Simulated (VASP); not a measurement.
# Te: structure and properties in VASP, part 3 of 7

What structure and properties does r2SCAN + rVV10 give Te, and how near are they to the measured ones? The start is a cell from a database of measured crystal structures.

VASP 6.6.1, plane waves and PAW; the level of theory is named at each step.

So far, gap on the k-mesh (eV): 0.336 in steps 2, 3 and 4. The relaxed cell has a = 4.483, c = 5.945 Å (conventional setting).

### Step 5. Bands along the symmetry lines (r2SCAN + rVV10)

Level of this step: r2SCAN with rVV10; plane waves and PAW (Te) (VASP).

The mesh alone shows little of the dispersion and can miss band extrema, so KPOINTS_OPT adds a path through the symmetry points after the self-consistent cycle.

INCAR reads:

```
SYSTEM = Te
PREC = Accurate
ENCUT = 400
EDIFF = 1E-06
NELM = 100
ISMEAR = 0
SIGMA = 0.05
LREAL = .FALSE.
ALGO = Normal
METAGGA = R2SCAN
LUSE_VDW = .TRUE.
IVDW_NL = 2
BPARAM = 11.95
CPARAM = 0.0093
LASPH = .TRUE.
NBANDS = 22
LORBIT = 11
LWAVE = .FALSE.
LCHARG = .FALSE.
KPAR = 2
```

POSCAR reads:

```
Te
1.0
    4.4833029524      0.0000000000      0.0000000000
   -2.2416514762      3.8826542496      0.0000000000
    0.0000000000      0.0000000000      5.9449296644
Te
3
Direct
    0.2646617998      0.0000000000      0.3333333333
    0.0000000000      0.2646617998      0.6666666667
    0.7353382002      0.7353382002      0.0000000000
```

KPOINTS reads:

```
Automatic mesh
0
Gamma
6 6 4
0 0 0
```

KPOINTS_OPT reads:

```
Line mode
16
Line-mode
Reciprocal
  0.00000000   0.00000000   0.00000000 GAMMA
  0.50000000   0.00000000   0.00000000 M

  0.50000000   0.00000000   0.00000000 M
  0.33333333   0.33333333   0.00000000 K

  0.33333333   0.33333333   0.00000000 K
  0.00000000   0.00000000   0.00000000 GAMMA

  0.00000000   0.00000000   0.00000000 GAMMA
  0.00000000   0.00000000   0.50000000 A

  0.00000000   0.00000000   0.50000000 A
  0.50000000   0.00000000   0.50000000 L

  0.50000000   0.00000000   0.50000000 L
  0.33333333   0.33333333   0.50000000 H

  0.33333333   0.33333333   0.50000000 H
  0.00000000   0.00000000   0.50000000 A

  0.50000000   0.00000000   0.50000000 L
  0.50000000   0.00000000   0.00000000 M

  0.33333333   0.33333333   0.00000000 K
  0.33333333   0.33333333   0.50000000 H
```

The projector-augmented-wave data sets are Te (PBE family, release 64).

Started as:

```sh
mpirun -np 2 vasp_std
```

What it wrote:

```text
[... set-up lines as in an earlier step ...]
 entering main loop
       N       E                     dE             d eps       ncg     rms          rms(c)
Total rVV10 correction in eV:      0.4842237    27.8910393
Total rVV10 correction in eV:      0.4842237    27.8910393
DAV:   1    -0.868547140734E+01   -0.86855E+01   -0.54339E+03  1056   0.545E+02
DAV:   2    -0.747755614425E+02   -0.66090E+02   -0.62645E+02  1374   0.104E+02
DAV:   3    -0.787642067567E+02   -0.39886E+01   -0.39502E+01  1310   0.260E+01
DAV:   4    -0.788229423751E+02   -0.58736E-01   -0.58728E-01  1298   0.379E+00
DAV:   5    -0.788242950611E+02   -0.13527E-02   -0.13527E-02  1310   0.556E-01    0.995E+00
Total rVV10 correction in eV:      0.4823078    27.8910391
Total rVV10 correction in eV:      0.4823078    27.8910391
DAV:   6    -0.757167064503E+02    0.31076E+01   -0.39043E-01  1128   0.348E+00    0.721E+00
Total rVV10 correction in eV:      0.4920478    27.8910391
Total rVV10 correction in eV:      0.4920478    27.8910391
DAV:   7    -0.757388779853E+02   -0.22172E-01   -0.69031E-02  1350   0.139E+00    0.202E+00
Total rVV10 correction in eV:      0.4895868    27.8910391
Total rVV10 correction in eV:      0.4895868    27.8910391
DAV:   8    -0.757361724159E+02    0.27056E-02   -0.10114E-02  1206   0.481E-01    0.120E-01
Total rVV10 correction in eV:      0.4898307    27.8910391
Total rVV10 correction in eV:      0.4898307    27.8910391
DAV:   9    -0.757362641826E+02   -0.91767E-04   -0.53298E-04  1336   0.106E-01    0.827E-02
Total rVV10 correction in eV:      0.4903827    27.8910391
Total rVV10 correction in eV:      0.4903827    27.8910391
DAV:  10    -0.757363959672E+02   -0.13178E-03   -0.14462E-04  1196   0.619E-02    0.245E-02
Total rVV10 correction in eV:      0.4905991    27.8910391
Total rVV10 correction in eV:      0.4905991    27.8910391
DAV:  11    -0.757364122652E+02   -0.16298E-04   -0.22413E-05  1290   0.242E-02    0.982E-03
Total rVV10 correction in eV:      0.4906055    27.8910391
Total rVV10 correction in eV:      0.4906055    27.8910391
DAV:  12    -0.757364113044E+02    0.96078E-06   -0.13524E-06  1010   0.611E-03
Total rVV10 correction in eV:      0.4906082    27.8910391
Total rVV10 correction in eV:      0.4906082    27.8910391
Total rVV10 correction in eV:      0.4906101    27.8910391
Total rVV10 correction in eV:      0.4906101    27.8910391
   1 F= -.75736411E+02 E0= -.75736411E+02  d E =-.137962E-07
 Start KPOINTS_OPT (optional k-point list driver)
k-point batch [1-24\144]
       N       E                     dE             ncg
DAV:   1     0.167056890902E+04   -0.50271E+04     1056
DAV:   2     0.206252051469E+02   -0.16499E+04     1360
DAV:   3    -0.807963324204E+02   -0.10142E+03     1278
DAV:   4    -0.824625315334E+02   -0.16662E+01     1320
DAV:   5    -0.825029743163E+02   -0.40443E-01     1368
DAV:   6    -0.825048775828E+02   -0.19033E-02     1466
DAV:   7    -0.825048939620E+02   -0.16379E-04     1324
DAV:   8    -0.825048946894E+02   -0.72732E-06      932
[...]
k-point batch [121-144\144]
       N       E                     dE             ncg
DAV:   1     0.148903855039E+04   -0.94680E+04     1056
DAV:   2    -0.900279437848E+02   -0.15791E+04     1426
DAV:   3    -0.176979380679E+03   -0.86951E+02     1340
DAV:   4    -0.178453246363E+03   -0.14739E+01     1342
DAV:   5    -0.178483941782E+03   -0.30695E-01     1410
DAV:   6    -0.178485316623E+03   -0.13748E-02     1394
DAV:   7    -0.178485357346E+03   -0.40723E-04     1354
DAV:   8    -0.178485359398E+03   -0.20515E-05      964
DAV:   9    -0.178485359490E+03   -0.92035E-07      936
```

The job ended after 2.6 min (2 MPI ranks of Intel Xeon 6975P-C (Granite Rapids), shared host; peak memory 0.66 GiB).

Parts of OUTCAR (step 5):

```text
   k-points           NKPTS =     24   k-points in BZ     NKDIM =     24   number of bands    NBANDS=     22

   NELECT =      18.0000    total number of electrons

 E-fermi :   5.7444

 k-point     4 :       0.5000   -0.0000    0.0000
  band No.  band energies     occupation
    ...
      5       1.0321      2.00000
      6       1.9173      2.00000
      7       2.0377      2.00000
      8       4.4452      2.00000
      9       4.7000      2.00000
     10       6.6455      0.00000
     11       6.7410      0.00000
     12       8.9133      0.00000
     13       9.5173      0.00000
     14      13.3070      0.00000
    ...

  Total       -0.0207732     -0.0207732     -0.0205034      0.0000000      0.0000000      0.0000000
  in kB       -0.3216185     -0.3216185     -0.3174413      0.0000000      0.0000000      0.0000000
  external PRESSURE =      -0.3202261 kB  Pullay stress =       0.0000000 kB

 POSITION                                       TOTAL-FORCE (eV/Angst)
 -----------------------------------------------------------------------------------
      1.18656      0.00000      1.98164        -0.003530      0.000000     -0.000000
     -0.59328      1.02759      3.96329         0.001765     -0.003057      0.000000
      1.64837      2.85506      0.00000         0.001765      0.003057     -0.000000
 -----------------------------------------------------------------------------------
    total drift:                                0.000000      0.000000      0.000000

  FREE ENERGIE OF THE ION-ELECTRON SYSTEM (eV)
  ---------------------------------------------------
  free  energy   TOTEN  =       -75.7364113044 eV

  energy  without entropy=      -75.7364112906  energy(sigma->0) =      -75.73641130

[... 13 parts as in an earlier step ...]

[... 3 further parts left out ...]
```

Spin-orbit coupling is off here; with elements this heavy it splits and shifts levels by tenths of an eV or more.

Numbers from this step:

| Quantity | Value |
| --- | --- |
| bands | 22 |
| pressure | -0.03202 GPa |
| least gap on mesh and path | 0.3052 eV |
| least direct gap on mesh and path | 0.3361 eV |
| valence top at k | 0.3333, 0.3333, 0.4667 |

The electronic bands at the labelled points (eV, zero at the valence-band top; v1 is the highest filled band, c1 the lowest empty one):

```
    point     v4     v3     v2     v1    c1    c2    c3    c4
        Γ  -2.89  -1.74  -1.74  -0.85  1.11  1.11  1.76  5.29
        M  -3.69  -3.57  -1.16  -0.90  1.04  1.14  3.31  3.91
        K  -3.14  -3.14  -2.97  -2.73  3.00  3.00  3.34  5.15
        Γ  -2.89  -1.74  -1.74  -0.85  1.11  1.11  1.76  5.29
        A  -2.81  -1.45  -1.13  -1.13  0.58  0.72  0.72  4.40
        L  -3.77  -2.48  -2.14  -0.22  0.89  2.05  2.70  4.87
        H  -5.14  -1.11  -0.03  -0.03  0.31  1.54  1.54  6.20
        A  -2.81  -1.45  -1.13  -1.13  0.58  0.72  0.72  4.40
jump to L  -3.77  -2.48  -2.14  -0.22  0.89  2.05  2.70  4.87
        M  -3.69  -3.57  -1.16  -0.90  1.04  1.14  3.31  3.91
jump to K  -3.14  -3.14  -2.97  -2.73  3.00  3.00  3.34  5.15
        H  -5.14  -1.11  -0.03  -0.03  0.31  1.54  1.54  6.20
```

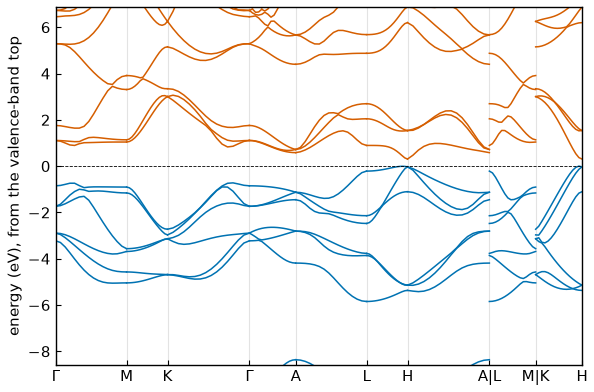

Electronic bands along the path; lines of filled and empty bands in two colours.

The path lowers the gap by 0.03 eV against the mesh alone, so a band edge lies off the mesh.

### Step 6. Density of states (r2SCAN + rVV10)

Here the states are counted by energy and projected on the atoms. The mesh is finer than in the run before.

Edit INCAR of step 5 so:

```diff
@@ -5,3 +5,3 @@
 NELM = 100
-ISMEAR = 0
+ISMEAR = -5
 SIGMA = 0.05
@@ -20 +20,2 @@
 KPAR = 2
+NEDOS = 2001
```

POSCAR is that of step 5.

KPOINTS reads:

```
Automatic mesh
0
Gamma
9 9 6
0 0 0
```

Started as:

```sh
mpirun -np 2 vasp_std
```

What it wrote:

```text
[... set-up lines as in an earlier step ...]
 entering main loop
       N       E                     dE             d eps       ncg     rms          rms(c)
Total rVV10 correction in eV:      0.4842237    27.8910393
Total rVV10 correction in eV:      0.4842237    27.8910393
DAV:   1    -0.921053710417E+01   -0.92105E+01   -0.55063E+03  2728   0.546E+02
DAV:   2    -0.750218916804E+02   -0.65811E+02   -0.62789E+02  3444   0.105E+02
DAV:   3    -0.787730995635E+02   -0.37512E+01   -0.37206E+01  3376   0.255E+01
DAV:   4    -0.788274891644E+02   -0.54390E-01   -0.54382E-01  3282   0.367E+00
DAV:   5    -0.788287444071E+02   -0.12552E-02   -0.12552E-02  3424   0.532E-01    0.995E+00
Total rVV10 correction in eV:      0.4822611    27.8910391
Total rVV10 correction in eV:      0.4822611    27.8910391
DAV:   6    -0.757203780190E+02    0.31084E+01   -0.38899E-01  2890   0.348E+00    0.721E+00
Total rVV10 correction in eV:      0.4918985    27.8910391
Total rVV10 correction in eV:      0.4918985    27.8910391
DAV:   7    -0.757424613782E+02   -0.22083E-01   -0.68817E-02  3476   0.139E+00    0.202E+00
Total rVV10 correction in eV:      0.4894741    27.8910391
Total rVV10 correction in eV:      0.4894741    27.8910391
DAV:   8    -0.757397852579E+02    0.26761E-02   -0.10013E-02  3076   0.478E-01    0.120E-01
Total rVV10 correction in eV:      0.4897189    27.8910391
Total rVV10 correction in eV:      0.4897189    27.8910391
DAV:   9    -0.757398763748E+02   -0.91117E-04   -0.53269E-04  3432   0.106E-01    0.824E-02
Total rVV10 correction in eV:      0.4902674    27.8910391
Total rVV10 correction in eV:      0.4902674    27.8910391
DAV:  10    -0.757400069777E+02   -0.13060E-03   -0.14381E-04  3134   0.616E-02    0.243E-02
Total rVV10 correction in eV:      0.4904842    27.8910391
Total rVV10 correction in eV:      0.4904842    27.8910391
DAV:  11    -0.757400231654E+02   -0.16188E-04   -0.22267E-05  3306   0.242E-02    0.958E-03
Total rVV10 correction in eV:      0.4904895    27.8910391
Total rVV10 correction in eV:      0.4904895    27.8910391
DAV:  12    -0.757400221867E+02    0.97872E-06   -0.13463E-06  2546   0.610E-03
Total rVV10 correction in eV:      0.4904925    27.8910391
Total rVV10 correction in eV:      0.4904925    27.8910391
Total rVV10 correction in eV:      0.4904944    27.8910391
Total rVV10 correction in eV:      0.4904944    27.8910391
   1 F= -.75740022E+02 E0= -.75740022E+02  d E =0.000000E+00
```

The job ended after 1.7 min (2 MPI ranks; peak memory 0.72 GiB).

OUTCAR, selected parts (step 6):

```text
   k-points           NKPTS =     62   k-points in BZ     NKDIM =     62   number of bands    NBANDS=     22

   NELECT =      18.0000    total number of electrons

 E-fermi :   5.5880

 k-point     1 :       0.0000    0.0000    0.0000
  band No.  band energies     occupation
    ...
      5       2.7107      2.00000
      6       2.7107      2.00000
      7       3.8682      2.00000
      8       3.8682      2.00000
      9       4.7528      2.00000
     10       6.7123      0.00000
     11       6.7123      0.00000
     12       7.3608      0.00000
     13      10.8924      0.00000
     14      10.8924      0.00000
    ...

  Total       -0.0424293     -0.0424293     -0.0105490     -0.0000000     -0.0000000     -0.0000000
  in kB       -0.6569048     -0.6569048     -0.1633237     -0.0000000     -0.0000000     -0.0000000
  external PRESSURE =      -0.4923778 kB  Pullay stress =       0.0000000 kB

 POSITION                                       TOTAL-FORCE (eV/Angst)
 -----------------------------------------------------------------------------------
      1.18656      0.00000      1.98164         0.004133     -0.000000      0.000000
     -0.59328      1.02759      3.96329        -0.002067      0.003580     -0.000000
      1.64837      2.85506      0.00000        -0.002067     -0.003580     -0.000000
 -----------------------------------------------------------------------------------
    total drift:                                0.000000      0.000000      0.000000

  FREE ENERGIE OF THE ION-ELECTRON SYSTEM (eV)
  ---------------------------------------------------
  free  energy   TOTEN  =       -75.7400221867 eV

  energy  without entropy=      -75.7400221867  energy(sigma->0) =      -75.74002219

[... 7 parts as in an earlier step ...]

[... 9 further parts left out ...]
```

This step gave:

| Property | Result |
| --- | --- |
| irreducible k-points | 62 |
| free energy (TOTEN) | -75.7400 eV |
| Fermi energy | 5.588 eV |
| pressure | -0.04924 GPa |
| valence top at k | 0.3333, 0.3333, 0.5 |

The density of states has structure finer than the step of the table below, so its rows give means over 1 eV, whole bins alone (the curve runs from -12.0 to 6.7 eV). Peaks (eV: height): total -4.7: 4.22, -3.6: 3.66, -1.1: 3.46, 1.2: 3.89; Te p -4.7: 1.84, -1.1: 1.65, 1.2: 1.84, 1.9: 1.68; Te s -11.4: 1.17, -10.2: 1.91; Te d 1.2: 0.104, 4.9: 0.321, 6.2: 0.368.

States under -12.0 eV and over 6.7 eV are left out. Table of density of states by energy, zero at the valence-band top; means over each step; values in states/eV/cell:

```
energy (eV)    total     Te p     Te s     Te d
        -11    0.900   0.0269    0.596  0.00233
        -10     1.55   0.0430     1.07  0.00319
         -9    0.300  0.00749    0.224   2.0e-4
         -8  0.00369   3.8e-5  0.00294        0
         -7        0        0        0        0
         -6    0.135   0.0534  0.00133   3.5e-4
         -5     2.37     1.00   0.0306   0.0137
         -4     2.43     1.07   0.0663   0.0172
         -3     1.76    0.777   0.0615   0.0154
         -2     2.39     1.06   0.0787   0.0309
         -1     2.70     1.29   0.0943   0.0364
          0    0.272    0.135   0.0128  0.00386
          1     2.10    0.998   0.0916   0.0544
          2     2.69     1.39   0.0543   0.0814
          3     1.20    0.678   0.0143   0.0347
          4    0.695    0.106  0.00291   0.0808
          5     1.57    0.128  0.00564    0.220
          6     1.81    0.130   0.0107    0.303
```

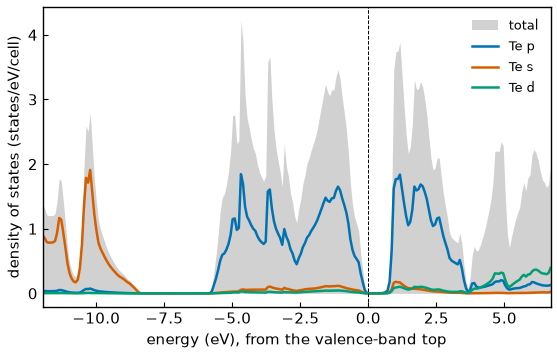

Density of states, plotted against energy.

The gap on this mesh is 0.34 eV. In the top eV of the valence band the largest shares in the PAW spheres are Te p 49 %; in the lowest eV of the conduction band, Te p 47 %. The rest lies in smaller channels or between the spheres.

[end of part 3 of 7]

[Lines on the potential files, build, host, timing and source positions are cut from VASP's logs without a mark.]

[Logs are printed without paths, hosts, clocks, repeated set-up lines and the standing remarks that a program may print on its own settings, such as how far it seeks lower states.]

[Hosts, paths, dates, database ids (printed as entryN), source tags and the programs' standing remarks are cut or masked in the printed files.]

[A measured line is paired with the nearest computed mode of its activity, which favours agreement.]

[In band tables of VASP the shares of atoms and orbitals are scaled to a sum of 1 inside the atoms' spheres.]
